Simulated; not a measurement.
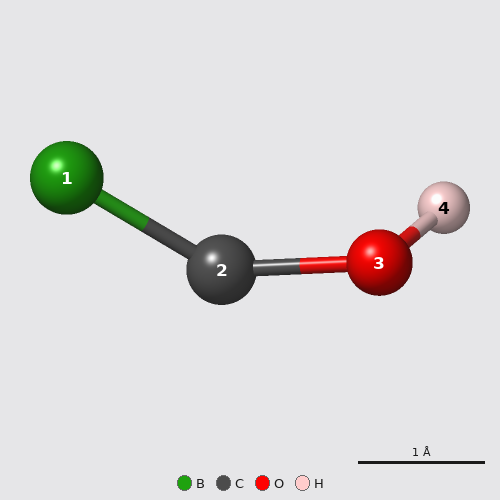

The view is orthographic, and the bar gives the scale. The computed structure is the end point of a PBE-D4/def2-SVP optimisation. No frequency run is at hand to confirm it as a minimum.

Reconstruct the coordinates (Å) as seen: x to the right, y up, z towards the viewer, origin at the mean of the atomic positions.

```xyz
4
CHBO
B   -1.69   0.41   0.24
C   -0.45  -0.32  -0.04
O    0.81  -0.26   0.26
H    1.33   0.17  -0.47
```

The run behind this (4 atoms in its input) took 3.9 s (wall time) on 2 threads of Arm Neoverse V2. The host was shared, and the program was a development build.
